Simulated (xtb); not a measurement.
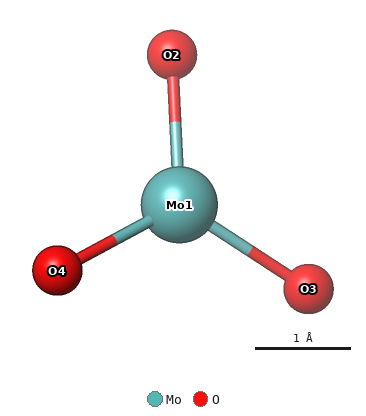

Fig. 1: The structure (ball-and-stick view, seen at a tilt; atoms are numbered from 1 in the order of the input). Sticks mark near contacts. Bond lengths as drawn: Mo–O 1.65 Å.

# MoO$_{3}$: energy and gradient calculation

MoO$_{3}$, SMILES [O]=[Mo](=[O])=[O], computed with GFN1-xTB, ALPB solvent acetone (xtb 6.7.1).

The geometry was optimised with GFN1-xTB.

### Input (struc.xyz)
```
4

Mo     0.000003     0.000000    -0.000043
O      1.650490    -0.027431     0.015463
O     -0.801404     1.443115    -0.016363
O     -0.849079    -1.415684     0.000942
```

### File input.inp
```
$gbsa
   gbsagrid=extreme
$end
```

Run on 1 thread of Intel Xeon @ 2.70GHz, 189 GiB of memory available, shared host.

Launch command:
```bash
xtb struc.xyz --alpb acetone --gfn 1 --grad --input input.inp > run.log
```

### Log
```
* xtb version 6.7.1
   ID    Z sym.   atoms
    1   42 Mo     1
    2    8 O      2-4

           -------------------------------------------------
          |                Calculation Setup                |
           -------------------------------------------------

          program call               : xtb struc.xyz --alpb acetone --gfn 1 --grad --input input.inp
          coordinate file            : struc.xyz
          omp threads                :                     1

           -------------------------------------------------
          |                 G F N 1 - x T B                 |
           -------------------------------------------------

      * Hamiltonian:
        H0-scaling (s, p, d)           1.850000    2.250000    2.000000
        zeta-weighting                 0.000000
      * Dispersion:
        s8                             2.400000
        a1                             0.630000
        a2                             5.000000
        s9                             0.000000
      * Repulsion:
        kExp                           1.500000
        rExp                           1.000000
      * Coulomb:
        alpha                          2.000000
        third order                    atomic
        anisotropic                    false
      * Halogen bond correction:
        rad-scale                      1.300000
        damping                        0.440000

      * Solvation model:               ALPB
        Solvent                        acetone
        Parameter file                 internal GFN1-xTB/ALPB
        Dielectric constant                2.0700E+01
        Reference state                gsolv [1 M gas/solution]
        Free energy shift                  1.3295E-02 Eh       8.3427E+00 kcal/mol
        Temperature                        2.9815E+02 K
        Density                            7.9000E-01 kg/L
        Solvent mass                       5.8080E+01 g/mol
        Interaction kernel             P16
        Born radius scaling (c1)           2.0185E+00
        Born radii integrator          GBOBC
        Born offset                        0.0000E+00 a0       0.0000E+00 AA
        H-bond correction              true
        Ion screening                  false
        Surface tension                    1.0000E-05 Eh       1.5569E+01 dyn/cm
        Grid points                              5810 per atom

          ...................................................
          :                      SETUP                      :
          :.................................................:
          :  # basis functions                  22          :
          :  # atomic orbitals                  21          :
          :  # shells                            9          :
          :  # electrons                        24          :
          :  # halogen bonds                     0          :
          :  max. iterations                   250          :
          :  Hamiltonian                  GFN1-xTB          :
          :  restarted?                      false          :
          :  GBSA solvation                   true          :
          :  PC potential                    false          :
          :  electronic temp.          300.0000000     K    :
          :  accuracy                    1.0000000          :
          :  -> integral cutoff          0.2500000E+02      :
          :  -> integral neglect         0.1000000E-07      :
          :  -> SCF convergence          0.1000000E-05 Eh   :
          :  -> wf. convergence          0.2000000E-04 e    :
          :  Broyden damping             0.4000000          :
          :  net charge                          0          :
          :  unpaired electrons                  0          :
          ...................................................

 iter      E             dE          RMSdq      gap      omega  full diag
   1    -16.2398532 -0.162399E+02  0.125E+01    3.93       0.0  T
   2    -16.3267372 -0.868839E-01  0.574E+00    1.96       1.0  T
   3    -16.3305990 -0.386187E-02  0.339E+00    2.55       1.0  T
   4    -16.3327559 -0.215686E-02  0.144E-01    2.29       1.0  T
   5    -16.3328065 -0.506047E-04  0.927E-02    2.34       1.0  T
   6    -16.3328203 -0.138246E-04  0.623E-03    2.32       8.0  T
   7    -16.3328204 -0.882916E-07  0.117E-04    2.32     426.1  T
   8    -16.3328204 -0.265032E-10  0.233E-05    2.32    2143.5  T

   *** convergence criteria satisfied after 8 iterations ***

         #    Occupation            Energy/Eh            Energy/eV
      -------------------------------------------------------------
         1        2.0000           -0.7949841             -21.6326
       ...           ...                  ...                  ...
         6        2.0000           -0.5690901             -15.4857
         7        2.0000           -0.5687856             -15.4774
         8        2.0000           -0.5634546             -15.3324
         9        2.0000           -0.5634545             -15.3324
        10        2.0000           -0.5307921             -14.4436
        11        2.0000           -0.5307921             -14.4436
        12        2.0000           -0.5241384             -14.2625 (HOMO)
        13                         -0.4387496             -11.9390 (LUMO)
        14                         -0.3236509              -8.8070
        15                         -0.3236508              -8.8070
        16                         -0.1835287              -4.9941
        17                         -0.1835286              -4.9941
       ...                                ...                  ...
        21                          0.3106295               8.4527
      -------------------------------------------------------------
                  HL-Gap            0.0853888 Eh            2.3235 eV
             Fermi-level           -0.4814440 Eh          -13.1008 eV

 SCC (total)                   0 d,  0 h,  0 min,  0.004 sec
 SCC setup                      ...        0 min,  0.000 sec ( 11.382%)
 Dispersion                     ...        0 min,  0.000 sec (  0.498%)
 classical contributions        ...        0 min,  0.000 sec (  0.148%)
 integral evaluation            ...        0 min,  0.001 sec ( 23.727%)
 iterations                     ...        0 min,  0.001 sec ( 31.634%)
 molecular gradient             ...        0 min,  0.001 sec ( 30.271%)
 printout                       ...        0 min,  0.000 sec (  2.151%)

         :::::::::::::::::::::::::::::::::::::::::::::::::::::
         ::                     SUMMARY                     ::
         :::::::::::::::::::::::::::::::::::::::::::::::::::::
         :: total energy             -16.227232596993 Eh    ::
         :: total w/o Gsasa/hb       -16.228154896798 Eh    ::
         :: gradient norm              0.006810309843 Eh/a0 ::
         :: HOMO-LUMO gap              2.323546695814 eV    ::
         ::.................................................::
         :: SCC energy               -16.332820404339 Eh    ::
         :: -> electrostatic           0.310869483795 Eh    ::
         :: -> Gsolv                   0.002765783869 Eh    ::
         ::    -> Gelec                0.001843484063 Eh    ::
         ::    -> Gsasa               -0.012372650871 Eh    ::
         ::    -> Ghb                  0.000000000000 Eh    ::
         ::    -> Gshift               0.013294950677 Eh    ::
         :: repulsion energy           0.106603841982 Eh    ::
         :: dispersion energy         -0.001016034635 Eh    ::
         :: halogen bond corr.         0.000000000000 Eh    ::
         :: add. restraining           0.000000000000 Eh    ::
         :: total charge              -0.000000000000 e     ::
         :::::::::::::::::::::::::::::::::::::::::::::::::::::

           -------------------------------------------------
          |                Property Printout                |
           -------------------------------------------------

    * Orbital Energies and Occupations

         #    Occupation            Energy/Eh            Energy/eV
      -------------------------------------------------------------
         1        2.0000           -0.7949841             -21.6326
         2        2.0000           -0.7761665             -21.1206
         3        2.0000           -0.7761664             -21.1206
         4        2.0000           -0.5806801             -15.8011
         5        2.0000           -0.5806800             -15.8011
         6        2.0000           -0.5690901             -15.4857
         7        2.0000           -0.5687856             -15.4774
         8        2.0000           -0.5634546             -15.3324
         9        2.0000           -0.5634545             -15.3324
        10        2.0000           -0.5307921             -14.4436
        11        2.0000           -0.5307921             -14.4436
        12        2.0000           -0.5241384             -14.2625 (HOMO)
        13                         -0.4387496             -11.9390 (LUMO)
        14                         -0.3236509              -8.8070
        15                         -0.3236508              -8.8070
        16                         -0.1835287              -4.9941
        17                         -0.1835286              -4.9941
        18                         -0.1785594              -4.8588
        19                          0.2237961               6.0898
        20                          0.2237961               6.0898
        21                          0.3106295               8.4527
      -------------------------------------------------------------
                  HL-Gap            0.0853888 Eh            2.3235 eV
             Fermi-level           -0.4814440 Eh          -13.1008 eV

  Mulliken/CM5 charges         n(s)   n(p)   n(d)
     1Mo    2.12748  2.85853   0.606  1.102  2.165
     2O    -0.70916 -0.95284   1.685  5.025  0.000
     3O    -0.70916 -0.95284   1.685  5.025  0.000
     4O    -0.70916 -0.95284   1.685  5.025  0.000

Wiberg/Mayer (AO) data.
largest (>0.10) Wiberg bond orders for each atom

 ---------------------------------------------------------------------------
     #   Z sym  total        # sym  WBO       # sym  WBO       # sym  WBO
 ---------------------------------------------------------------------------
     1  42 Mo   5.757 --     4 O    1.919     2 O    1.919     3 O    1.919
     2   8 O    2.098 --     1 Mo   1.919
     3   8 O    2.098 --     1 Mo   1.919
     4   8 O    2.098 --     1 Mo   1.919
 ---------------------------------------------------------------------------

Topologies differ in total number of bonds
Writing topology from bond orders to xtbtopo.mol

 dipole moment from electron density (au)
     X       Y       Z
   0.0000  -0.0000  -0.0004  total (Debye):    0.001

           -------------------------------------------------
          | TOTAL ENERGY              -16.227232596993 Eh   |
          | GRADIENT NORM               0.006810309843 Eh/α |
          | HOMO-LUMO GAP               2.323546695814 eV   |
           -------------------------------------------------

------------------------------------------------------------------------
------------------------------------------------------------------------
 total:
 *  cpu-time:     0 d,  0 h,  0 min,  0.010 sec
 * ratio c/w:     1.000 speedup
 SCF:
 *  cpu-time:     0 d,  0 h,  0 min,  0.004 sec
 * ratio c/w:     0.999 speedup
```

### Standard error
```
normal termination of xtb
```

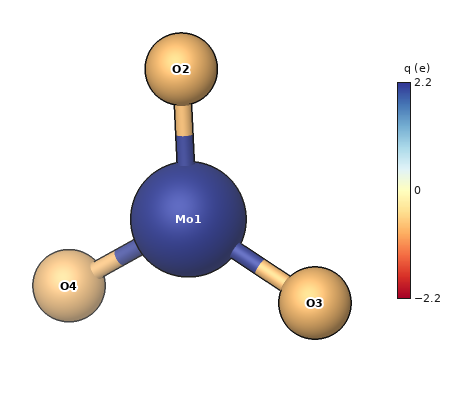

Fig. 2: Mulliken charges, as the colour of each atom (ball-and-stick view, seen at a tilt; atoms are numbered from 1 in the order of the input). By element: Mo +2.13 and O −0.71 e.

### Results in brief

```tsv
quantity	value
outcome	converged
electrons treated	24
total energy	−16.227233 hartree
dispersion energy	−0.001016 hartree
solvation energy	0.002766 hartree
basis functions	22
largest force	0.202 eV/Å
HOMO	−14.26 eV
LUMO	−11.94 eV
dipole moment	0.00 D
peak memory	0.072 GiB
```
